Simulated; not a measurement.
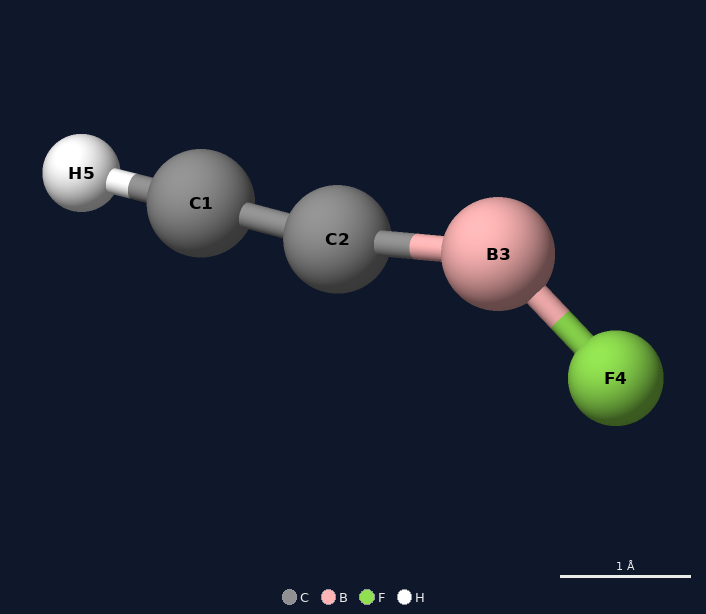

Orthographic view with a scale bar. The species is neutral and a spin doublet. The computed structure is the end point of a PBE-D4/def2-SVP optimisation. No frequency run is at hand to confirm it as a minimum.

Give an XYZ file in the frame of the picture: x to the right, y up, z towards the viewer, origin at the mean of the atomic positions.

```xyz
5
C2HBF
C   -1.12   0.36  -0.59
C   -0.07   0.08   0.00
B    1.16  -0.03   0.83
F    2.07  -0.99   0.88
H   -2.04   0.59  -1.11
```

The run behind this (5 atoms in its input) needed 21 s of wall time on 2 threads of Arm Neoverse V2. The host was shared, and the program was a development build.
